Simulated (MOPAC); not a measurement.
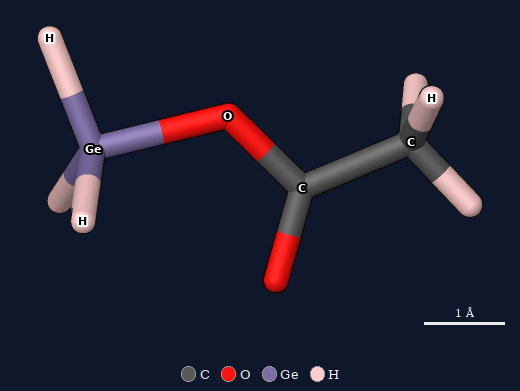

The input geometry (stick view, seen on its broad side). Sticks mark near contacts.

**Geometry relaxation of C₂H₆GeO₂ (charge +1) (part 1 of 2)**

C₂H₆GeO₂, charge +1, multiplicity 2, computed with PM7-, unrestricted (MOPAC 23.2.5).

The geometry was optimised with PM7-.

Output
```
MOPAC v23.2.5
PM7- CALCULATION RESULTS

 *  PM7        - The PM7 Hamiltonian to be used
 *  DOUBLET    - SPIN STATE DEFINED AS A DOUBLET
 *  UHF        - UNRESTRICTED HARTREE-FOCK CALCULATION
 *
 *
 *
 *                 CHARGE ON SYSTEM = +1
 *
 *
 *
 *  THREADS=1  - MULTI-THREADING NOT USED
 *  CYCLES=    - DO A MAXIMUM OF 300 STEPS
 *  GNORM      - EXIT WHEN GRADIENT NORM DROPS BELOW 0.050
 *  AUX        - OUTPUT AUXILIARY INFORMATION
 *  DISP       - PRINT DISPERSION AND HYDROGEN BOND ENERGIES
PM7- UHF CHARGE=1 DISP GNORM=0.05 CYCLES=300 DOUBLET AUX(PRECISION=6) THREADS=1
 job C2H6GeO2

   ATOM   CHEMICAL          X               Y               Z
  NUMBER   SYMBOL      (ANGSTROMS)     (ANGSTROMS)     (ANGSTROMS)

     1       C         -0.05642900  *  -1.55592200  *   1.23897200  *
     2       C         -0.33759300  *  -0.61140500  *   0.12003000  *
     3       O         -1.17609600  *  -0.71422500  *  -0.74873700  *
     4       O          0.44801200  *   0.44303600  *   0.12396100  *
     5      Ge          0.32265600  *   1.71212300  *  -1.09173700  *
     6       H         -0.73660000  *  -2.42014800  *   1.20685100  *
     7       H          0.98016100  *  -1.92525200  *   1.19132400  *
     8       H         -0.17111200  *  -1.05676800  *   2.21411400  *
     9       H         -1.06732800  *   2.29436800  *  -0.98936500  *
    10       H          1.42265900  *   2.61119300  *  -0.58364200  *
    11       H          0.59777000  *   1.07451100  *  -2.43308400  *

          CARTESIAN COORDINATES

    NO.       ATOM           X           Y           Z

     1         C         -0.0564     -1.5559      1.2390
     2         C         -0.3376     -0.6114      0.1200
     3         O         -1.1761     -0.7142     -0.7487
     4         O          0.4480      0.4430      0.1240
     5        Ge          0.3227      1.7121     -1.0917
     6         H         -0.7366     -2.4201      1.2069
     7         H          0.9802     -1.9253      1.1913
     8         H         -0.1711     -1.0568      2.2141
     9         H         -1.0673      2.2944     -0.9894
    10         H          1.4227      2.6112     -0.5836
    11         H          0.5978      1.0745     -2.4331

           Empirical Formula: C2 H6 O2 Ge  =    11 atoms

      MOLECULAR POINT GROUP   :   Cs

 DOUBLET STATE CALCULATION

          UHF CALCULATION, NO. OF ALPHA ELECTRONS =   15
                           NO. OF BETA  ELECTRONS =   14

          Geometry optimization using EF

          DIAGONAL MATRIX USED AS START HESSIAN
```

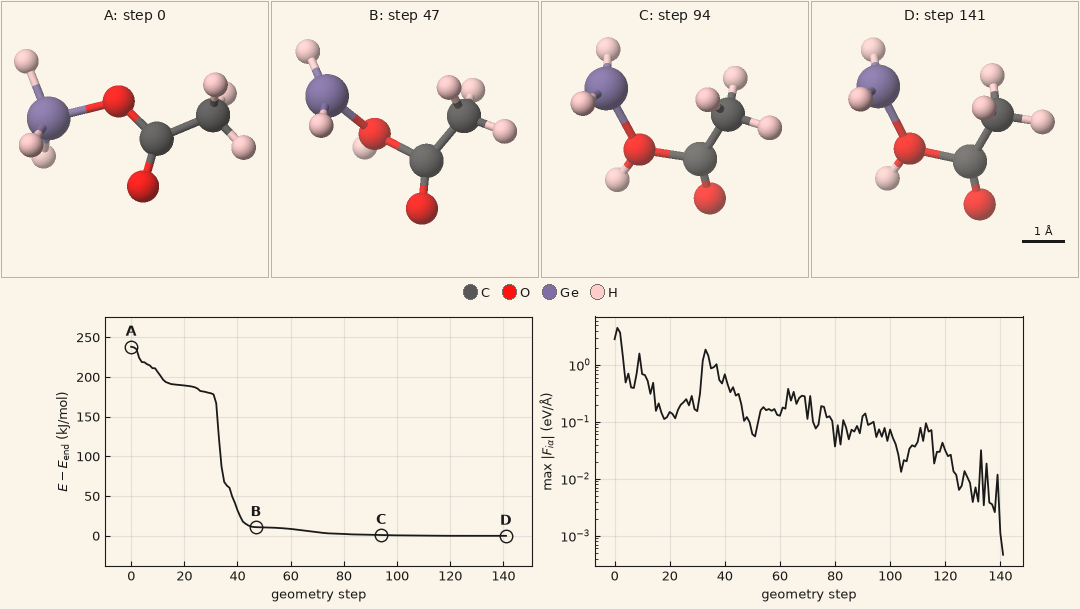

Frames of the relaxation (ball-and-stick view, seen at a tilt) above the curves, on which the letters mark them (steps are counted from 0).

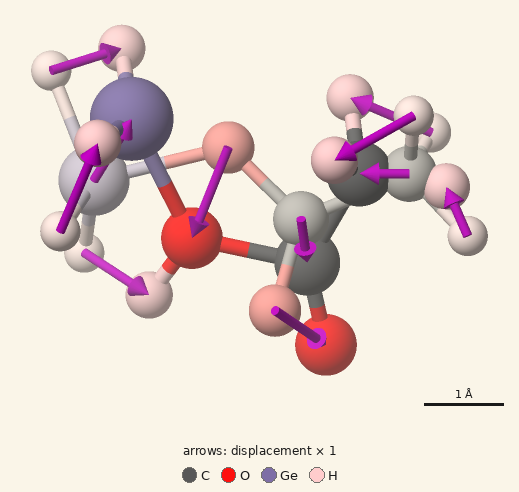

Start (faint) and end (solid) with the displacements as pink arrows, at true length (ball-and-stick view, seen at a tilt). The two geometries are laid on each other by the best rigid fit. H9 moves most after the best rigid fit: 1.33 Å. By element the largest moves are H 1.33 Å, O 1.32 Å, Ge 1.03 Å, C 0.74 Å. Among the contacts that change: O4–H11 2.638 → 0.999 Å, Ge5–H11 1.510 → 2.488 Å, C2–O4 1.315 → 1.498 Å, Ge5–H10 1.509 → 1.452 Å. New bonds form: O4–H11 (2.64 → 1.00 Å). Bonds break: Ge5–H11 (1.51 → 2.49 Å). Among the angles that change: H9–Ge5–H10 114.7° → 146.6°, C1–C2–O3 127.9° → 141.0°, O4–Ge5–H10 98.3° → 106.0°. After 141 geometry steps the energy has fallen by 238.2 kJ/mol. The largest force component goes from 2.8 to 0.00047 eV/Å. (Atoms are counted from 1 in the order of the input.)

```
 CYCLE:     1 TIME:   0.027 TIME LEFT:  2.00D  GRAD.:    97.161 HEAT:  152.8522
 CYCLE:     2 TIME:   0.004 TIME LEFT:  2.00D  GRAD.:   158.419 HEAT:  152.6707
 CYCLE:     3 TIME:   0.008 TIME LEFT:  2.00D  GRAD.:   158.544 HEAT:  152.1312
 CYCLE:     4 TIME:   0.004 TIME LEFT:  2.00D  GRAD.:    62.516 HEAT:  149.5212
 CYCLE:     5 TIME:   0.004 TIME LEFT:  2.00D  GRAD.:    25.752 HEAT:  148.2448
 CYCLE:     6 TIME:   0.008 TIME LEFT:  2.00D  GRAD.:    34.928 HEAT:  148.1777
 CYCLE:     7 TIME:   0.000 TIME LEFT:  2.00D  GRAD.:    18.749 HEAT:  147.5902
 CYCLE:     8 TIME:   0.008 TIME LEFT:  2.00D  GRAD.:    16.438 HEAT:  147.2407
 CYCLE:     9 TIME:   0.004 TIME LEFT:  2.00D  GRAD.:    25.647 HEAT:  146.4060
 CYCLE:    10 TIME:   0.008 TIME LEFT:  2.00D  GRAD.:    66.858 HEAT:  146.3701
[... 122 lines of further cycles ...]
 CYCLE:   133 TIME:   0.004 TIME LEFT:  2.00D  GRAD.:     0.181 HEAT:  95.92499
 CYCLE:   134 TIME:   0.004 TIME LEFT:  2.00D  GRAD.:     1.801 HEAT:  95.92772
 CYCLE:   135 TIME:   0.000 TIME LEFT:  2.00D  GRAD.:     0.203 HEAT:  95.92486
 CYCLE:   136 TIME:   0.004 TIME LEFT:  2.00D  GRAD.:     1.026 HEAT:  95.92642
 CYCLE:   137 TIME:   0.004 TIME LEFT:  2.00D  GRAD.:     0.187 HEAT:  95.92504
 CYCLE:   138 TIME:   0.004 TIME LEFT:  2.00D  GRAD.:     0.188 HEAT:  95.92486
 CYCLE:   139 TIME:   0.004 TIME LEFT:  2.00D  GRAD.:     0.158 HEAT:  95.92484
 CYCLE:   140 TIME:   0.000 TIME LEFT:  2.00D  GRAD.:     0.529 HEAT:  95.92504
 CYCLE:   141 TIME:   0.004 TIME LEFT:  2.00D  GRAD.:     0.055 HEAT:  95.92483
 CYCLE:   142 TIME:   0.004 TIME LEFT:  2.00D  GRAD.:     0.025 HEAT:  95.92484

     GRADIENT =  0.02480 IS LESS THAN CUTOFF =  0.05000

 -------------------------------------------------------------------------------
 PM7- UHF CHARGE=1 DISP GNORM=0.05 CYCLES=300 DOUBLET AUX(PRECISION=6) THREADS=1
 job C2H6GeO2

     GEOMETRY OPTIMISED USING EIGENVECTOR FOLLOWING (EF).
     SCF FIELD WAS ACHIEVED

                              PM7- CALCULATION

          FINAL HEAT OF FORMATION =         95.92484 KCAL/MOL =     401.34952 KJ/MOL

          TOTAL ENERGY            =     -23003.31609 KCAL/MOL = ELECTRONIC ENERGY + CORE-CORE REPULSION
          ENERGY OF ATOMS         =      23099.24093 KCAL/MOL
                              SUM =         95.92484 KCAL/MOL
          DISPERSION ENERGY       =          0.00000 KCAL/MOL
                              SUM =         95.92484 KCAL/MOL = FINAL HEAT OF FORMATION

          TOTAL ENERGY            =       -997.51820 EV
          ELECTRONIC ENERGY       =      -3223.96452 EV
          CORE-CORE REPULSION     =       2226.44633 EV
          COSMO AREA              =        129.82 SQUARE ANGSTROMS
          COSMO VOLUME            =        121.49 CUBIC ANGSTROMS

          GRADIENT NORM           =          0.02480          =       0.00748 PER ATOM
          IONIZATION POTENTIAL    =         13.101291 EV
          ALPHA SOMO LUMO (EV)    =        -13.101 -6.326
          BETA  SOMO LUMO (EV)    =        -16.692 -6.487
          NO. OF ALPHA ELECTRONS  =         15
          NO. OF BETA  ELECTRONS  =         14
          MOLECULAR WEIGHT        =        134.6582         POINT GROUP:  Cs

          MOLECULAR DIMENSIONS (Angstroms)

            Atom       Atom       Distance
            H    10    H     6     4.64827
            O     3    H     9     3.52832
            H     7    H    11     3.04007

          SCF CALCULATIONS        =        156

          WALL-CLOCK TIME         =      0.539 SECONDS
          COMPUTATION TIME        =      0.530 SECONDS

   ATOM   CHEMICAL          X               Y               Z
  NUMBER   SYMBOL      (ANGSTROMS)     (ANGSTROMS)     (ANGSTROMS)

     1       C         -0.14807559  *  -0.66810735  *   1.11286206  *
     2       C         -0.46260572  *  -0.94639190  *  -0.28334691  *
     3       O         -0.88464245  *  -1.79765949  *  -0.97060927  *
     4       O         -0.12055208  *   0.28343585  *  -1.06632490  *
     5      Ge          0.55421506  *   1.81488055  *  -0.36715055  *
     6       H         -0.37369031  *  -1.55841712  *   1.75209148  *
     7       H          0.92704133  *  -0.44684053  *   1.29865932  *
     8       H         -0.74703294  *   0.16048504  *   1.55324259  *
     9       H         -0.58674698  *   2.67778430  *  -0.11906536  *
    10       H          1.99441359  *   1.72717925  *  -0.52899704  *
    11       H         -0.30157135  *   0.18977467  *  -2.04477352  *

                             CARTESIAN COORDINATES

   1    C       -0.148075591    -0.668107355     1.112862056
   2    C       -0.462605718    -0.946391900    -0.283346906
   3    O       -0.884642448    -1.797659491    -0.970609266
   4    O       -0.120552080     0.283435847    -1.066324895
   5   Ge        0.554215063     1.814880555    -0.367150549
   6    H       -0.373690312    -1.558417120     1.752091476
   7    H        0.927041325    -0.446840533     1.298659318
   8    H       -0.747032939     0.160485042     1.553242588
   9    H       -0.586746985     2.677784300    -0.119065356
  10    H        1.994413591     1.727179254    -0.528997039
  11    H       -0.301571350     0.189774669    -2.044773516

           Empirical Formula: C2 H6 O2 Ge  =    11 atoms

      MOLECULAR POINT GROUP   :   Cs

          ALPHA EIGENVALUES
 -37.90592 -35.18042 -32.32984 -26.30988 -24.33587 -23.08415 -21.65820 -21.21953
 -19.74567 -19.31055 -18.79012 -18.47863 -17.10842 -16.72668 -13.10129  -6.32558
  -4.47719  -3.61398  -2.30403  -2.22077  -1.74017  -0.64062  -0.34125   0.06343
   0.12930   1.27146

           BETA EIGENVALUES
 -37.90069 -35.18720 -32.29402 -26.28094 -24.20363 -23.01584 -21.64983 -21.06828
 -19.73144 -19.29843 -18.74087 -18.46679 -17.07763 -16.69181  -6.48678  -6.00148
  -4.47457  -3.54987  -2.24992  -2.21410  -1.66229  -0.62338  -0.32043   0.06348
   0.13347   1.27960

              NET ATOMIC CHARGES AND DIPOLE CONTRIBUTIONS

  ATOM NO.   TYPE          CHARGE      No. of ELECS.   s-Pop       p-Pop
    1          C          -0.518115        4.5181     1.05605     3.46207
    2          C           0.660203        3.3398     1.14734     2.19246
    3          O          -0.230349        6.2303     1.87381     4.35654
    4          O          -0.696995        6.6970     1.72925     4.96774
    5         Ge           0.366570        3.6334     1.18817     2.44526
    6          H           0.238320        0.7617     0.76168
    7          H           0.227192        0.7728     0.77281
    8          H           0.227333        0.7727     0.77267
    9          H           0.142188        0.8578     0.85781
   10          H           0.142454        0.8575     0.85755
   11          H           0.441199        0.5588     0.55880
 DIPOLE           X         Y         Z       TOTAL
 POINT-CHG.     0.720     0.971     2.361     2.652
 HYBRID        -0.355    -0.550    -0.996     1.192
 SUM            0.365     0.422     1.365     1.474

          ATOMIC ORBITAL ELECTRON POPULATIONS
```
